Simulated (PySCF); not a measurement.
# C$_{5}$H$_{9}$FOSi: what the fields show

```xyz
17

C     1.7017   -1.2949   -0.2716
Si    0.6259    0.1128   -0.9455
C     0.8648    1.7870   -0.1478
C    -0.2671    2.1465    0.4638
O    -1.3615    1.3657    0.4579
C    -1.1773    0.1228   -0.2292
C    -1.4751   -0.9977    0.7601
F    -1.3772   -2.2126    0.1279
H     1.2603   -2.2627   -0.4888
H     2.6850   -1.2684   -0.7296
H     1.8385   -1.2240    0.8042
H     0.5631    0.0864   -2.4136
H     1.7280    2.4248   -0.1338
H    -0.4366    3.0644    1.0099
H    -1.9359    0.0862   -1.0178
H    -0.7524   -1.0012    1.5817
H    -2.4912   -0.9231    1.1622
```

Geometry: GFN2-xTB.

Method: PBE0/pcSseg-1, SCF density, gas phase, non-relativistic in PySCF 2.14.0.

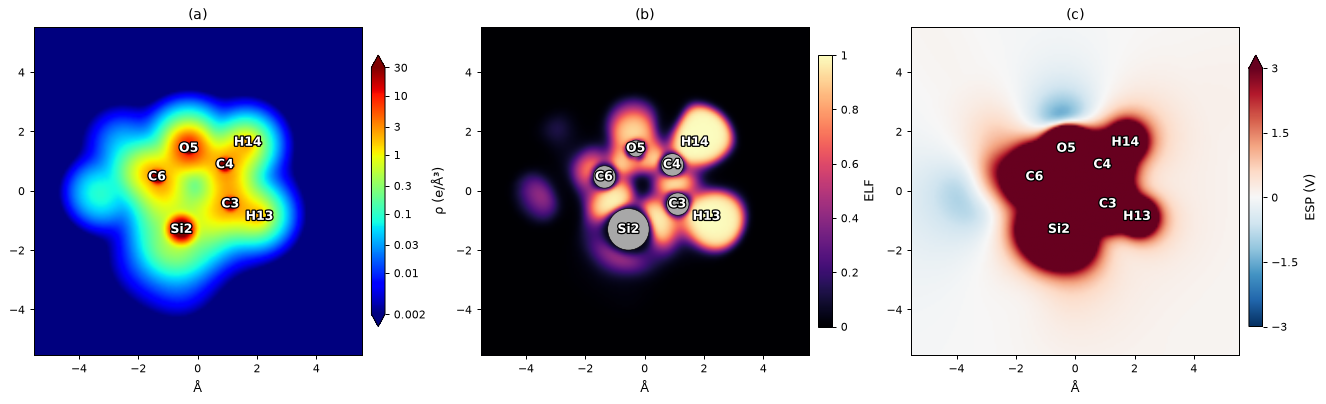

Figure 1. (a) total electron density; (b) ELF; (c) electrostatic potential on the plane of atoms Si2, C6 and O5. Grey discs cover the atomic cores in the ELF map.

Question: Interpret the plot.

Answer: The plane passes through Si, C, O and H nuclei.
C–C (1.34 Å): ρ at the midpoint is about 2.3 e/Å³; the ELF peaks at about 0.90 between the atoms (a multiple bond).
C–O (1.34 Å): the density is about 2.4 e/Å³ at the midpoint, with its minimum of 2 e/Å³ about 0.5 Å from C; the ELF peaks at about 0.90 between the atoms, as expected for a shared but strongly polarised pair.
C–Si (1.87 Å): ρ is about 0.93 e/Å³ halfway; the ELF peaks at about 0.95 between the atoms; localised, covalent bonding.
C–H (1.07 Å): ρ at the midpoint is about 2 e/Å³; the ELF climbs to about 1 towards the hydrogen, as it does in any bond to H (a covalent bond by its length).
C–O (1.43 Å): ρ is about 1.9 e/Å³ halfway, with its minimum of 1.7 e/Å³ about 0.5 Å from C; the ELF peaks at about 0.90 between the atoms (a polar covalent bond).
The ELF also peaks beside O5, away from the bonds: lone-pair regions.
In this plane, outside the dense part of the molecule, the potential is most negative (−1.4 V) near O5.

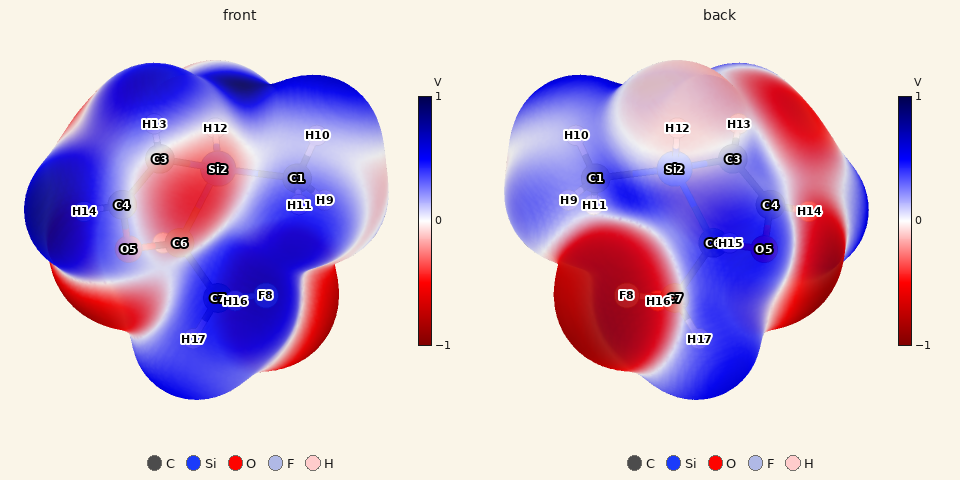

Figure 2. The electrostatic potential painted on the density surface at 0.001 e/bohr³, seen from the front and from behind; red is negative and blue positive.

Question: Which sites attract a positive test charge, and which a negative one?

Answer: A positive charge is drawn to the negative regions and a negative charge to the positive ones. The most negative region (about −0.9 V) lies over O5 and F8, the most positive (about +0.8 V) over Si2 and H14.

Question: What dipole moment does the calculation give?

Answer: Its dipole moment is 1.14 D.

Cost: the PBE0/pcSseg-1 NMR shielding run behind this (17 atoms in its input) took 36 s of wall time on one thread of Arm Neoverse V2, with a peak memory of 0.89 GiB. The host was shared with other jobs, which can slow a run.
